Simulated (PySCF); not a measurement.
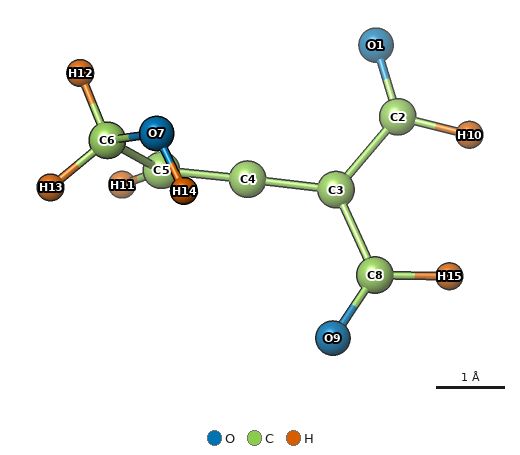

**Figure 1.** The structure (ball-and-stick view, seen at a tilt; atoms are numbered from 1 in the order of the input). Bond lengths as drawn: C–C 1.29 to 1.51 Å, C–H 1.08 to 1.11 Å, C–O 1.20 to 1.39 Å and H–O 0.96 Å.

# Run report: C6H6O3, single-point calculation

- system: C6H6O3
- method: B3LYP/def2-SVP single-point energy, IEF-PCM benzene (PySCF 2.14.0)

The geometry comes from this level: GFN2-xTB.

The input
```
{"job": {"xc": "B3LYP", "basis": "def2-SVP", "solvent": "benzene", "kind": "sp"}, "charge": 0, "multiplicity": 1}
O     -2.147487    -0.996831     1.831054
C     -2.048666     0.115042     1.390724
C     -1.163291     0.533601     0.287577
C     -0.336410    -0.322020    -0.290329
C      0.525475    -1.106360    -0.836613
C      1.970367    -1.231969    -0.399482
O      2.373342    -0.296478     0.552582
C     -1.219675     1.934822    -0.164876
O     -0.511872     2.428748    -1.001964
H     -2.650031     0.953541     1.795751
H      0.246486    -1.735370    -1.670257
H      2.116267    -2.214788     0.060749
H      2.595521    -1.176853    -1.304938
H      2.236364     0.593551     0.205920
H     -1.990803     2.529354     0.363011
```

The first line tells a small driver script what to run in PySCF; the rest is the geometry in Å.

Machine: 1 CPU thread, shared host.

Launch command:
```bash
OMP_NUM_THREADS=1 python <driver script> task.json out
```

The program's output
```
coarse grid: 13496 points
cycle   1  E = -457.0823194582  dE =  1.590e+00  |g| = 1.250e+00  |ddm| = 4.573e+00
cycle   2  E = -455.9264250737  dE =  1.156e+00  |g| = 2.669e+00  |ddm| = 6.231e+00
cycle   3  E = -457.3719584701  dE = -1.446e+00  |g| = 2.918e-01  |ddm| = 4.997e+00
cycle   4  E = -457.3866813792  dE = -1.472e-02  |g| = 1.530e-01  |ddm| = 5.122e-01
cycle   5  E = -457.3911074067  dE = -4.426e-03  |g| = 3.722e-02  |ddm| = 1.809e-01
cycle   6  E = -457.3914247209  dE = -3.173e-04  |g| = 1.179e-02  |ddm| = 4.550e-02
cycle   7  E = -457.3914564042  dE = -3.168e-05  |g| = 3.721e-03  |ddm| = 1.330e-02
cycle   8  E = -457.3914592556  dE = -2.851e-06  |g| = 1.156e-03  |ddm| = 4.888e-03
final grid: 133104 points
cycle   9  E = -457.4921138142  dE = -3.189e-05  |g| = 6.570e-03  |ddm| = 3.117e-02
cycle  10  E = -457.4920874979  dE =  2.632e-05  |g| = 1.312e-02  |ddm| = 2.301e-02
cycle  11  E = -457.4921231575  dE = -3.566e-05  |g| = 1.564e-03  |ddm| = 1.716e-02
cycle  12  E = -457.4921236945  dE = -5.370e-07  |g| = 3.006e-04  |ddm| = 1.785e-03
cycle  13  E = -457.4921237137  dE = -1.921e-08  |g| = 1.262e-04  |ddm| = 4.581e-04
cycle  14  E = -457.4921237175  dE = -3.847e-09  |g| = 2.769e-05  |ddm| = 1.567e-04
cycle  15  E = -457.4921237177  dE = -1.706e-10  |g| = 9.152e-06  |ddm| = 3.527e-05
```

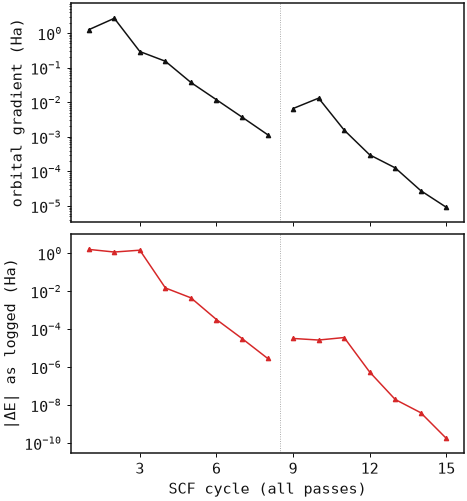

**Figure 2.** Convergence of the self-consistent field: orbital gradient and size of the energy change against the SCF cycle. The dotted line marks the change from a coarse to the final integration grid. The first 8 cycles use a coarse grid, the final grid takes over at cycle 9, and the field converges after 15 cycles in all.

```
converged SCF energy = -457.4921237177
```

Summary

| quantity | value |
| --- | --- |
| outcome | converged |
| total energy | −457.492124 hartree |
| HOMO | −7.00 eV |
| LUMO | −2.63 eV |
| dipole moment | 1.86 D |
| wall time | 9.7 s |
| peak memory | 0.67 GiB |

Hardware used: one thread of Intel Xeon Platinum 8488C. The machine was shared with other jobs.
